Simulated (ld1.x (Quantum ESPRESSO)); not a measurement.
# Cl: generating and testing an RRKJ potential

Task: generate the file, and judge it by its errors in other configurations, its logarithmic derivatives, its ghosts and its cutoff.

Method: ld1.x (Quantum ESPRESSO) 7.5, PBE, scalar-relativistic.

### 1 The design

The settings as typed:

```
element                 : chlorine (Cl, Z = 17)
type                    : norm-conserving RRKJ (Kleinman–Bylander form)
frozen core             : [Ne]
valence charge          : 7
reference configuration : 3s2 3p5
partial waves           : 3s (bound): rc 1.35 bohr; 3p (bound): rc 1.00 bohr; 3d channel at 0.05 Ry: rc 1.15 bohr
local potential         : all-electron potential smoothed inside 0.90 bohr (lloc = -2)
core correction         : a·sin(br)/r model core inside 0.80 bohr
```

### 2 Generating the potential

Cl.in

```
 &input
   title='Cl', zed=17., rel=1, dft='PBE', iswitch=3,
   config='[Ne] 3s2 3p5 3d-2',
   nld=3, rlderiv=1.50, eminld=-4.0, emaxld=5.0, deld=0.02
 /
 &inputp
   pseudotype=2, tm=.false., rho0=0.02, lloc=-2, rcloc=0.90,
   nlcc=.true., rcore=0.80,
   file_pseudopw='Cl.UPF', file_wfcaegen='ae.wfc', file_wfcncgen='nc.wfc', file_beta='beta', file_chi='chi'
 /
3
3S  1  0   2.00   0.00  1.35  1.35  0.0
3P  2  1   5.00   0.00  1.00  1.00  0.0
3D  3  2  -2.00   0.05  1.15  1.15  0.0
 &test
   configts(1)='3s2 3p5'
 /
```

Started as:

```
$ ld1.x < Cl.in > Cl.out
```

Output in Cl.out (without the banner and most projector matrices):

```text
     Program LD1 v.7.5
     --------------------------- All-electron run ----------------------------

     Cl
     scalar relativistic calculation

     atomic number is 17.00
     dft =PBE   lsd =0 sic =0 latt =0  beta=0.20 tr2=1.0E-14
     Exchange-correlation= PBE
                           (   1   4   3   4   0   0   0)
     mesh =1157 r(mesh) = 101.16842 a.u. xmin = -7.00 dx = 0.01250
     1 Ry =  13.60569312 eV, c = 137.03599908

     n l     nl                  e(Ry)          e(Ha)          e(eV)
     1 0     1S 1( 2.00)      -202.2174      -101.1087     -2751.3077
     2 0     2S 1( 2.00)       -18.5729        -9.2865      -252.6974
     2 1     2P 1( 6.00)       -14.0845        -7.0423      -191.6299
     3 0     3S 1( 2.00)        -1.5208        -0.7604       -20.6920
     3 1     3P 1( 5.00)        -0.6317        -0.3159        -8.5952

     final scf error:  8.4E-15 reached in  29 iterations

     Etot =    -922.868208 Ry,    -461.434104 Ha,  -12556.261628 eV

     Ekin =     927.016870 Ry,     463.508435 Ha,   12612.707055 eV
     Encl =   -2200.751035 Ry,   -1100.375518 Ha,  -29942.743228 eV
     Eh   =     407.011500 Ry,     203.505750 Ha,    5537.673572 eV
     Exc  =     -56.145543 Ry,     -28.072771 Ha,    -763.899028 eV

     normalization and overlap integrals

     s(1S/1S) =  1.000000  <r> =   0.0910  <r2> =    0.0111  r(max) =   0.0596
     s(2S/2S) =  1.000000  <r> =   0.4442  <r2> =    0.2345  r(max) =   0.3603
     s(2P/2P) =  1.000000  <r> =   0.4069  <r2> =    0.2064  r(max) =   0.3025
     s(3S/3S) =  1.000000  <r> =   1.5356  <r2> =    2.7455  r(max) =   1.2895
     s(3P/3P) =  1.000000  <r> =   1.8437  <r2> =    4.1034  r(max) =   1.4252

     ------------------------ End of All-electron run ------------------------

     --------------------- Generating NC pseudopotential ---------------------

      Generating local potential from pseudized AE potential:
      Matching radius rcloc =   0.9000
      Enforcing V''(0)=0 (lloc=-2)

      Local pseudo, rcloc= 0.897 Estimated cut-off energy=    41.06 Ry

      Computing core charge for nlcc:

       r > 0.80 : true rho core
       r < 0.80 : rho core = a sin(br)/r    a=   7.07  b=   3.37

      Integrated core pseudo-charge :   2.16

      Wfc   3S  rcut= 1.339  Estimated cut-off energy=       25.15 Ry
      Using 4 Bessel functions for this wfc, rho(0) = 0.020
      This function has    0 nodes for 0 < r <    1.339

      Wfc   3P  rcut= 0.992  Estimated cut-off energy=      171.26 Ry
      This function has    0 nodes for 0 < r <    0.992

      Wfc   3D  rcut= 1.152  Estimated cut-off energy=      169.68 Ry
      This function has    0 nodes for 0 < r <    1.152

     ------------------- End of pseudopotential generation -------------------

     [... the all-electron block is printed once more ...]


     Computing logarithmic derivative in   1.50766
     Computing logarithmic derivative in   1.50766
     Computing the partial wave expansion
     R is outside the sphere for l=    0 j= 0.00
     R is outside the sphere for l=    1 j= 0.00
     R is outside the sphere for l=    2 j= 0.00

     ---------------------- Testing the pseudopotential ----------------------

     Cl
     scalar relativistic calculation

     atomic number is 17.00   valence charge is  7.00
     dft =PBE   lsd =0 sic =0 latt =0  beta=0.20 tr2=1.0E-14
     mesh =1157 r(mesh) = 101.16842 xmin = -7.00 dx = 0.01250

     n l     nl             e AE (Ry)        e PS (Ry)    De AE-PS (Ry)
     1 0     3S   1( 2.00)       -1.52083       -1.52084        0.00001
     2 1     3P   1( 5.00)       -0.63174       -0.63172       -0.00001

     eps = 1.3E-16  iter =  4

     Etot =    -922.868208 Ry,    -461.434104 Ha,  -12556.261628 eV
     Etotps =   -33.324723 Ry,     -16.662361 Ha,    -453.405951 eV

     Ekin =      11.578589 Ry,       5.789294 Ha,     157.534726 eV
     Encl =     -65.905796 Ry,     -32.952898 Ha,    -896.694030 eV
     Ehrt =      25.300013 Ry,      12.650006 Ha,     344.224210 eV
     Ecxc =      -9.435362 Ry,      -4.717681 Ha,    -128.374642 eV
     (Ecc =      -3.338431 Ry,      -1.669215 Ha,     -45.421662 eV)
     Epseu=       5.137833 Ry,       2.568917 Ha,      69.903783 eV

     ---------------------- End of pseudopotential test ----------------------
```

Run time: 1.1 s. Hardware: 1 thread of Neoverse-V1, shared host. (Generation and the later configuration tests together.)

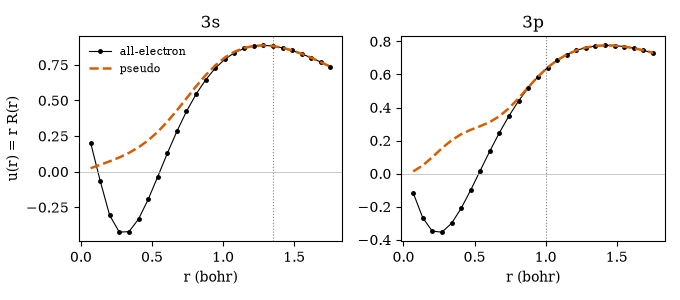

All-electron and pseudo partial waves (3s, 3p), with the matching radii dotted. The curves join 26 sampled radii.

### 3 Transferability test

Cl.test.in

```
 &input
   title='Cl', zed=17., rel=1, dft='PBE', iswitch=2,
   config='[Ne] 3s2 3p5 3d-2'
 /
 &test
   file_pseudo='Cl.UPF', nconf=8,
   configts(1)='3s2 3p5',
   configts(2)='3s2 3p4',
   configts(3)='3s2 3p3',
   configts(4)='3s2 3p2',
   configts(5)='3s2 3p1',
   configts(6)='3s1 3p6',
   configts(7)='3s2 3p4.5',
   configts(8)='3s1 3p5'
 /
```

Started as:

```
$ ld1.x < Cl.test.in > Cl.test.out
```

Cl.test.out, the pseudopotential blocks:

```text
     ---------------------- Testing the pseudopotential ----------------------

     Cl
     scalar relativistic calculation

     atomic number is 17.00   valence charge is  7.00
     dft =PBE   lsd =0 sic =0 latt =0  beta=0.20 tr2=1.0E-14
     mesh =1157 r(mesh) = 101.16842 xmin = -7.00 dx = 0.01250

     n l     nl             e AE (Ry)        e PS (Ry)    De AE-PS (Ry)
     1 0     3S   1( 2.00)       -1.52083       -1.52084        0.00001
     2 1     3P   1( 5.00)       -0.63174       -0.63172       -0.00001

     eps = 8.9E-15  iter = 20

     Etot =    -922.868208 Ry,    -461.434104 Ha,  -12556.261628 eV
     Etotps =   -33.324723 Ry,     -16.662362 Ha,    -453.405961 eV

     Ekin =      11.578588 Ry,       5.789294 Ha,     157.534718 eV
     Encl =     -65.905796 Ry,     -32.952898 Ha,    -896.694033 eV
     Ehrt =      25.300013 Ry,      12.650006 Ha,     344.224213 eV
     Ecxc =      -9.435362 Ry,      -4.717681 Ha,    -128.374642 eV
     (Ecc =      -3.338431 Ry,      -1.669215 Ha,     -45.421662 eV)
     Epseu=       5.137833 Ry,       2.568917 Ha,      69.903783 eV

     ---------------------- End of pseudopotential test ----------------------

     ---------------------- Testing the pseudopotential ----------------------

     Cl
     [...]
     n l     nl             e AE (Ry)        e PS (Ry)    De AE-PS (Ry)
     1 0     3S   1( 2.00)       -2.35887       -2.35739       -0.00148
     2 1     3P   1( 4.00)       -1.42777       -1.42667       -0.00110

     eps = 4.6E-15  iter = 13

     Etot =    -921.848393 Ry,    -460.924196 Ha,  -12542.386341 eV
     Etotps =   -32.305288 Ry,     -16.152644 Ha,    -439.535840 eV
     dEtot_ae =       1.019815 Ry
     dEtot_ps =       1.019435 Ry,   Delta E=       0.000380 Ry

     [...]
     ---------------------- End of pseudopotential test ----------------------

     ---------------------- Testing the pseudopotential ----------------------

     Cl
     [...]
     n l     nl             e AE (Ry)        e PS (Ry)    De AE-PS (Ry)
     1 0     3S   1( 2.00)       -3.30131       -3.29679       -0.00452
     2 1     3P   1( 3.00)       -2.32879       -2.32536       -0.00343

     eps = 1.0E-16  iter = 11

     Etot =    -919.978069 Ry,    -459.989035 Ha,  -12516.939290 eV
     Etotps =   -30.436983 Ry,     -15.218491 Ha,    -414.116247 eV
     dEtot_ae =       2.890138 Ry
     dEtot_ps =       2.887741 Ry,   Delta E=       0.002398 Ry

     [...]
     ---------------------- End of pseudopotential test ----------------------

     ---------------------- Testing the pseudopotential ----------------------

     Cl
     [...]
     n l     nl             e AE (Ry)        e PS (Ry)    De AE-PS (Ry)
     1 0     3S   1( 2.00)       -4.32741       -4.31834       -0.00908  !
     2 1     3P   1( 2.00)       -3.31582       -3.30892       -0.00690  !

     eps = 4.0E-15  iter =  9

     Etot =    -917.162526 Ry,    -458.581263 Ha,  -12478.631870 eV
     Etotps =   -27.626333 Ry,     -13.813167 Ha,    -375.875414 eV
     dEtot_ae =       5.705682 Ry
     dEtot_ps =       5.698390 Ry,   Delta E=       0.007292 Ry

     [...]
     ---------------------- End of pseudopotential test ----------------------

     ---------------------- Testing the pseudopotential ----------------------

     Cl
     [...]
     n l     nl             e AE (Ry)        e PS (Ry)    De AE-PS (Ry)
     1 0     3S   1( 2.00)       -5.42254       -5.40809       -0.01445  !
     2 1     3P   1( 1.00)       -4.37518       -4.36449       -0.01069  !

     eps = 4.5E-16  iter =  9

     Etot =    -913.322754 Ry,    -456.661377 Ha,  -12426.389116 eV
     Etotps =   -23.795150 Ry,     -11.897575 Ha,    -323.749510 eV
     dEtot_ae =       9.545454 Ry
     dEtot_ps =       9.529573 Ry,   Delta E=       0.015880 Ry

     [...]
     ---------------------- End of pseudopotential test ----------------------

     ---------------------- Testing the pseudopotential ----------------------

     Cl
     [...]
     n l     nl             e AE (Ry)        e PS (Ry)    De AE-PS (Ry)
     1 0     3S   1( 1.00)       -1.56901       -1.56807       -0.00094
     2 1     3P   1( 6.00)       -0.67170       -0.67140       -0.00031

     eps = 1.0E-14  iter = 13

     Etot =    -921.974959 Ry,    -460.987479 Ha,  -12544.108353 eV
     Etotps =   -32.431763 Ry,     -16.215881 Ha,    -441.256613 eV
     dEtot_ae =       0.893249 Ry
     dEtot_ps =       0.892961 Ry,   Delta E=       0.000289 Ry

     [...]
     ---------------------- End of pseudopotential test ----------------------

     ---------------------- Testing the pseudopotential ----------------------

     Cl
     [...]
     n l     nl             e AE (Ry)        e PS (Ry)    De AE-PS (Ry)
     1 0     3S   1( 2.00)       -1.92498       -1.92442       -0.00056
     2 1     3P   1( 4.50)       -1.01498       -1.01457       -0.00042

     eps = 8.0E-15  iter = 17

     Etot =    -922.457888 Ry,    -461.228944 Ha,  -12550.678939 eV
     Etotps =   -32.914463 Ry,     -16.457232 Ha,    -447.824087 eV
     dEtot_ae =       0.410320 Ry
     dEtot_ps =       0.410260 Ry,   Delta E=       0.000060 Ry

     [...]
     ---------------------- End of pseudopotential test ----------------------

     ---------------------- Testing the pseudopotential ----------------------

     Cl
     [...]
     n l     nl             e AE (Ry)        e PS (Ry)    De AE-PS (Ry)
     1 0     3S   1( 1.00)       -2.40591       -2.40314       -0.00277
     2 1     3P   1( 5.00)       -1.46886       -1.46718       -0.00168

     eps = 1.5E-15  iter =  8

     Etot =    -920.914288 Ry,    -460.457144 Ha,  -12529.677196 eV
     Etotps =   -31.371908 Ry,     -15.685954 Ha,    -426.836556 eV
     dEtot_ae =       1.953920 Ry
     dEtot_ps =       1.952815 Ry,   Delta E=       0.001105 Ry

     [...]
     ---------------------- End of pseudopotential test ----------------------
```

Excitation and ionisation energies from 3s2 3p5, with the error of the potential.

| valence configuration | charge | ΔE all-electron (eV) | error AE − PS (meV) |
| --- | --- | --- | --- |
| 3s2 3p4 | +1 | 13.875 | +5.2 |
| 3s2 3p3 | +2 | 39.322 | +33 |
| 3s2 3p2 | +3 | 77.630 | +99 |
| 3s2 3p1 | +4 | 129.873 | +216 |
| 3s1 3p6 | 0 | 12.153 | +3.9 |
| 3s2 3p4.5 | +0.5 | 5.583 | +0.8 |
| 3s1 3p5 | +1 | 26.584 | +15 |

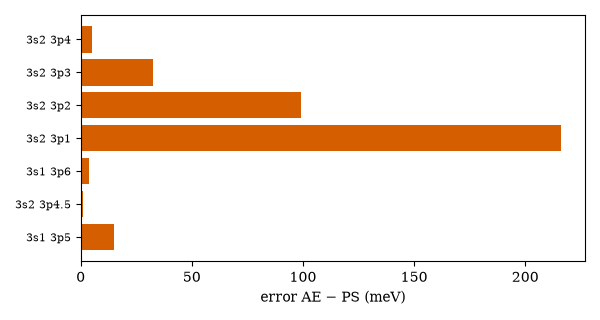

Error of the potential in each test configuration.

### 4 Scattering by logarithmic derivatives

Taken from the files of the generation run. The phase is arctan(r·u′/u) with u = r·R, unwrapped, with energies in Ry. A pole is an energy at which the radial function vanishes at the test radius. The pseudo phase is shifted by a multiple of π to meet the all-electron one at the reference energy. Levels narrower than the energy grid can be missing from the poles. The last column is the largest difference on the grid between −1 and +1 Ry.

| channel | radius (bohr) | reference (Ry) | poles AE | poles PS | window around the reference with phases within 0.05 rad (Ry) | largest difference near zero (rad) |
| --- | --- | --- | --- | --- | --- | --- |
| s | 1.51 | -1.52 | 3.27 | 2.65 | below 3.3 | 0.012 |
| p | 1.51 | -0.63 | 4.52 | 3.96 | the whole range | 0.009 |
| d | 1.51 | 0.05 | none | none | the whole range | 0.000 |

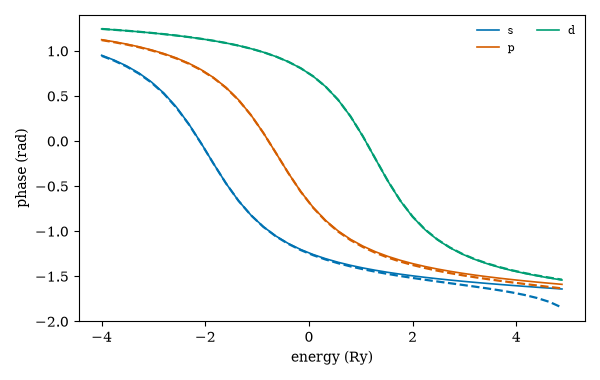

Phases by channel: all-electron solid, pseudo dashed.

### 5 Cutoff and ghost test in a Bessel basis

This step uses the generator's waves and projectors in a separate script. Basis: spherical Bessel functions vanishing at 20 bohr, q² up to the cutoff; potential fixed at the reference.

All-electron valence levels (Ry): 3s -1.5208, 3p -0.6317. The lowest levels of each channel (Ry) by cutoff; the last column sums, over occupied levels, occupation times the distance from the level at 400 Ry. A positive value at high cutoff is not a bound level.

```tsv
cutoff (Ry)	s #1	p #1	d #1	f #1	Σ f·Δε (mRy)
8	-1.3285	-0.5066	0.0748	0.1192	1010.7
21	-1.4887	-0.5329	0.0747	0.1192	558.8
40	-1.5120	-0.5356	0.0746	0.1192	498.7
70	-1.5184	-0.5822	0.0745	0.1192	252.8
110	-1.5208	-0.6286	0.0745	0.1192	16.1
120	-1.5208	-0.6306	0.0745	0.1192	5.9
160	-1.5209	-0.6316	0.0745	0.1192	1.0
200	-1.5209	-0.6317	0.0745	0.1192	0.2
400	-1.5209	-0.6318	0.0745	0.1192	0.0
```

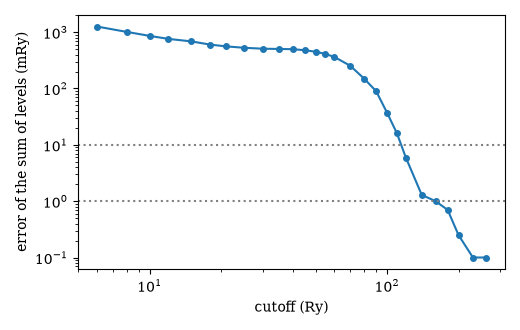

Occupation-weighted error of the valence levels against the cutoff; the dotted lines mark 10 and 1 mRy.

The sum stays within 10 mRy from 120 Ry and within 1 mRy from 160 Ry. The sum leaves out empty levels, which can need more. Ghost test: no level below the all-electron spectrum of its channel (s, p, d, f tested).

### 6 What came out

| quantity | value |
| --- | --- |
| cutoffs for 10 and 1 mRy, occupied levels | 120 Ry and 160 Ry |
| bound ghosts | none found |
| largest test error (AE − PS) | +216 meV, for 3s2 3p1 |
| largest phase difference near zero energy, channels read | 0.012 rad |

What this shows: By total energies transferability is fair for so large an energy: the largest error is 216 meV on 129.9 eV, for 3s2 3p1. That test lies far up in energy; among those under 40 eV, nearer to bonding, the largest error is 33 meV. The potential is hard: the looser tolerance needs 120 Ry. The slowest occupied level is 3p: taken alone it needs 140 Ry to come within 1 mRy, against 90 Ry for 3s. It is free of bound ghosts as far as tested. Near zero energy the phases of the channels with partial waves agree within 0.012 rad. All of this concerns the isolated atom, not yet a solid.
